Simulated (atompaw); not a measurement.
Pseudopotential generation, with input and output: F

System: fluorine (F, Z = 9), core [He], reference valence 2s2 2p4 (an ion of charge +1), valence charge 7.
Method: PAW (atompaw) potential, LDA (PW92), scalar-relativistic, made with atompaw 4.2.0.5.

### Input file
```
F 9
LDA-PW scalarrelativistic loggrid 1500 logderivrange -5 5 251
2 2 0 0 0 0
2 1 4
0 0 0
c
v
v
2
1.50 1.20 1.15 1.30
y
-2.45
n
y
-0.55
n
y
0.05
y
1.9
n
modrrkj vanderbiltortho sinc
3 0 troulliermartins
0.80
0.80
1.50
1.50
1.40
1.50
```

The lines that ask for output files, and the closing END, are left off the end of the input.

Run as:
```bash
atompaw < F.input > F.log
```

### Output
```
 Completed calculations for F (AE)

 Exchange-correlation type: LDA, Perdew-Wang correlation

 Radial integration grid is logarithmic
 r0 =   8.4897475E-04 h =   7.6407728E-03   n =      1500 rmax =   8.0000000E+01

 Scalar relativistic calculation

 AEatom converged in  20 iterations
   nz     =   9.00
   delta  =       5.742926691067E-17

 All Electron Orbital energies:
  n  l      occupancy      energy
  1  0      2.0000000E+00 -4.9954672E+01
  2  0      2.0000000E+00 -3.4600657E+00
  2  1      4.0000000E+00 -2.0917237E+00

 Total energy
   Total                    :     -196.94028575790406

 ---
 Completed calculations for F (SC)

 Exchange-correlation type: LDA, Perdew-Wang correlation

 Radial integration grid is logarithmic
 r0 =   8.4897475E-04 h =   7.6407728E-03   n =      1500 rmax =   8.0000000E+01

 Scalar relativistic calculation

 SCatom converged in   1 iterations
   nz     =   9.00
   delta  =       2.922961208160E-18

 Valence Electron Orbital energies:
  n  l      occupancy      energy
   2  0      2.0000000E+00 -3.4600657E+00
   2  1      4.0000000E+00 -2.0917237E+00

 Total energy
   Total                    :     -196.94028575961852
   Valence                  :      -56.48959105519384

 PAW parameters:
       lmax =            2
         rc =    1.5042150134942220
        irc =          980
   rc_shape =    1.2050833780413361
    rc_vloc =    1.1510459742267116
    rc_core =    1.3008375261375502
   Vloc: Norm-conserving Troullier-Martins with l= 3;e=   0.0000E+00
   Projector type: modified RKKJ projectors + Vanderbilt ortho.
   Sinc^2 compensation charge shape zeroed at   1.2051E+00

 Number of basis functions     6
 No.   n  nodes  l      Energy         Cp coeff         Occ
  1    2    1    0   -0.3460066E+01 -0.5472131E+00  0.2000000E+01
  2  999    2    0   -0.2450000E+01  0.7999313E-03  0.0000000E+00
  3    2    0    1   -0.2091724E+01  0.9121158E+01  0.4000000E+01
  4  999    1    1   -0.5500000E+00  0.4471590E+00  0.0000000E+00
  5  999    0    2    0.5000000E-01 -0.2796757E+03  0.0000000E+00
  6  999    1    2    0.1900000E+01 -0.4810821E+01  0.0000000E+00

 Eigenvalues of overlap operator (in the basis of projectors):
    1       -7.86013795E+04
    2        5.27358178E-05
    3        4.30707621E-01
    4        1.34499885E+00
    5        6.87381503E+01
    6        9.60753296E+01

The overlap operator has at least one negative eigenvalue!
It might be not positive definite...
Program is stopping.
This probably means that your projectors are too similar
or that your PAW basis is incomplete.
Advice: try to change your input parameters (f.i. : reference energies).
```

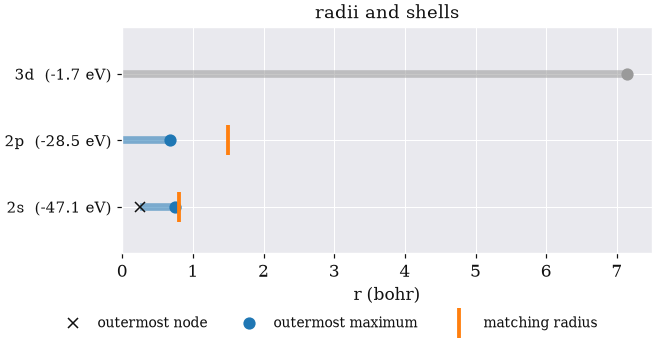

Outer shells of the all-electron reference atom: each bar runs from the outermost node (or the nucleus) to the outermost maximum of u(r); the tick is the radius chosen for the pseudo-wave. Shells without a tick have no pseudo-wave of their own. Levels, nodes and maxima are from ld1.x, scalar-relativistic.

- Radii against the shells: 2s: 0.80 bohr, outside the maximum; 2p: 1.50 bohr, outside the maximum.

### Outcome

| quantity | value |
| --- | --- |
| outcome | ended with an error |
| hardware | 1 CPU thread, shared host |

### Diagnosis

The generator stopped with the message “atompaw: The overlap operator has at least one negative eigenvalue!”. In words: the overlap operator built from these waves and projectors is not positive definite.

Time and hardware: the atompaw run behind this lasted 0.33 s of wall time on one thread (processor not recorded).
